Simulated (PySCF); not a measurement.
## C5H5N3O: excited-state calculation

C5H5N3O, SMILES CCc1noc(C#N)n1, computed with TDA LC-wPBE/3-21G, vertical, gas phase, core orbitals frozen in the response (PySCF 2.14.0).

Some settings of this run were made unusual or wrong on purpose. The geometry comes from this level: GFN2-xTB.

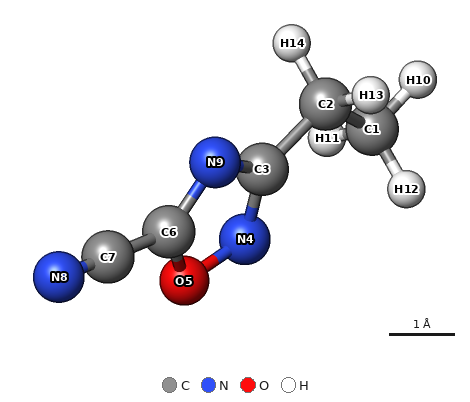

Fig. 1: The structure (ball-and-stick view, seen at a tilt; atoms are numbered from 1 in the order of the input).

### Outcome

| quantity | value |
| --- | --- |
| outcome | converged |
| total energy | −430.223436 hartree |
| HOMO | −11.58 eV |
| LUMO | 0.07 eV |
| dipole moment | 3.16 D |
| mean polarisability | 58.35 a.u. |
| lowest excitation | 5.64 eV |
| hardware | 1 CPU thread, shared host |
| wall time | 34 s |
| peak memory | 0.56 GiB |

Some settings of this run were drawn to be unusual or wrong. It converged; results that depend on the unusual settings are not reference values.

### Input file
```
{"job": {"kind": "uv", "xc": "LC-wPBE", "basis": "3-21G", "nstates": 12, "ntriplets": 0, "tda": true, "scf": {"guess": "random", "max_cycle": 59}}, "charge": 0, "multiplicity": 1}
C     -2.336997    -0.228204     0.088346
C     -1.206535     0.704550     0.499861
C      0.122476     0.071953     0.353433
N      0.325563    -1.160470    -0.031367
O      1.663397    -1.333512    -0.033862
C      2.196116    -0.164844     0.359861
C      3.595056    -0.004149     0.465295
N      4.727167     0.132601     0.552173
N      1.288110     0.732740     0.610367
H     -3.295283     0.268758     0.213756
H     -2.324873    -1.129417     0.694689
H     -2.225524    -0.521370    -0.951847
H     -1.211690     1.615100    -0.105203
H     -1.317660     1.015792     1.542357
```

The first line tells a small driver script what to run in PySCF; the rest is the geometry in Å.

Launch command:
```bash
OMP_NUM_THREADS=1 python <driver script> task.json out
```

### The program's output
```
start from random orthonormal orbitals
final grid: 127088 points
cycle   1  E = -368.5765006218  dE = -1.534e+02  |g| = 1.107e+01  |ddm| = 3.208e+02
cycle   2  E = -197.3107359806  dE =  1.713e+02  |g| = 8.106e+00  |ddm| = 1.134e+02
cycle   3  E = -330.6703746950  dE = -1.334e+02  |g| = 1.117e+01  |ddm| = 1.152e+02
cycle   4  E = -364.9811085342  dE = -3.431e+01  |g| = 9.323e+00  |ddm| = 1.507e+01
cycle   5  E = -367.7627263103  dE = -2.782e+00  |g| = 9.108e+00  |ddm| = 2.549e+00
cycle   6  E = -368.1851131349  dE = -4.224e-01  |g| = 9.154e+00  |ddm| = 2.671e+00
cycle   7  E = -368.1958190023  dE = -1.071e-02  |g| = 9.155e+00  |ddm| = 4.016e-02
cycle   8  E = -368.3340363971  dE = -1.382e-01  |g| = 9.190e+00  |ddm| = 3.377e+00
cycle   9  E = -368.4309318817  dE = -9.690e-02  |g| = 9.108e+00  |ddm| = 1.809e+00
cycle  10  E = -378.1963993509  dE = -9.765e+00  |g| = 9.022e+00  |ddm| = 1.829e+01
cycle  11  E = -199.2707186077  dE =  1.789e+02  |g| = 9.469e+00  |ddm| = 1.028e+02
cycle  12  E = -376.5229539916  dE = -1.773e+02  |g| = 8.484e+00  |ddm| = 1.057e+02
cycle  13  E = -384.9081562724  dE = -8.385e+00  |g| = 7.376e+00  |ddm| = 1.749e+01
cycle  14  E = -387.5766275776  dE = -2.668e+00  |g| = 6.937e+00  |ddm| = 6.936e+00
cycle  15  E = -391.6061293239  dE = -4.030e+00  |g| = 6.866e+00  |ddm| = 1.145e+01
cycle  16  E = -393.1940985658  dE = -1.588e+00  |g| = 6.509e+00  |ddm| = 4.578e+00
cycle  17  E = -394.5468074419  dE = -1.353e+00  |g| = 6.514e+00  |ddm| = 2.616e+00
cycle  18  E = -404.7393694148  dE = -1.019e+01  |g| = 5.487e+00  |ddm| = 1.158e+01
cycle  19  E = -420.3042627520  dE = -1.556e+01  |g| = 4.853e+00  |ddm| = 4.461e+00
cycle  20  E = -234.6801753350  dE =  1.856e+02  |g| = 1.372e+01  |ddm| = 6.647e+01
cycle  21  E = -405.9133238331  dE = -1.712e+02  |g| = 7.087e+00  |ddm| = 5.859e+01
cycle  22  E = -429.4063142411  dE = -2.349e+01  |g| = 1.558e+00  |ddm| = 2.071e+01
cycle  23  E = -429.7929342415  dE = -3.866e-01  |g| = 1.413e+00  |ddm| = 3.300e+00
cycle  24  E = -430.1663601614  dE = -3.734e-01  |g| = 4.328e-01  |ddm| = 1.152e+00
cycle  25  E = -430.1988585221  dE = -3.250e-02  |g| = 2.890e-01  |ddm| = 5.050e-01
cycle  26  E = -430.2199212380  dE = -2.106e-02  |g| = 1.084e-01  |ddm| = 3.766e-01
cycle  27  E = -430.2229972260  dE = -3.076e-03  |g| = 3.857e-02  |ddm| = 1.844e-01
cycle  28  E = -430.2234023782  dE = -4.052e-04  |g| = 1.030e-02  |ddm| = 6.383e-02
cycle  29  E = -430.2234278106  dE = -2.543e-05  |g| = 5.557e-03  |ddm| = 1.430e-02
cycle  30  E = -430.2234353003  dE = -7.490e-06  |g| = 9.486e-04  |ddm| = 7.954e-03
cycle  31  E = -430.2234355716  dE = -2.713e-07  |g| = 5.955e-04  |ddm| = 1.525e-03
cycle  32  E = -430.2234356595  dE = -8.784e-08  |g| = 1.568e-04  |ddm| = 7.896e-04
cycle  33  E = -430.2234356680  dE = -8.558e-09  |g| = 6.603e-05  |ddm| = 2.282e-04
cycle  34  E = -430.2234356703  dE = -2.300e-09  |g| = 2.473e-05  |ddm| = 1.276e-04
cycle  35  E = -430.2234356706  dE = -3.071e-10  |g| = 8.298e-06  |ddm| = 4.710e-05
converged SCF energy = -430.2234356706

Static polarisability (au): isotropic 58.349, principal 33.810 49.214 92.023

Singlet excitations
state   eV       nm        f      main configurations
  1   5.6395    219.8   0.01401   H-1->L 0.92
  2   6.6638    186.1   0.00228   H-3->L 0.83
  3   6.9106    179.4   0.26069   H->L 0.83
  4   7.4427    166.6   0.00108   H-7->L 0.23, H-8->L 0.18, H->L+1 0.15
  5   7.7523    159.9   0.06074   H-2->L 0.64, H-5->L 0.10
  6   7.8173    158.6   0.00003   H->L+1 0.45, H-9->L+1 0.14, H-2->L+1 0.11
  7   8.1171    152.7   0.00536   H-1->L+2 0.72
  8   8.5978    144.2   0.02539   H-6->L 0.69, H-7->L 0.19
  9   8.6799    142.8   0.03692   H-9->L 0.52, H-8->L+1 0.11, H-7->L+1 0.10
 10   9.1707    135.2   0.00002   H-10->L 0.40, H-4->L 0.38
 11   9.2259    134.4   0.03392   H-1->L+1 0.56, H->L+2 0.18, H-3->L+1 0.15
 12   9.3736    132.3   0.02095   H-3->L+2 0.79
```

Hardware used: one thread of Arm Neoverse V1. The machine was shared with other jobs.
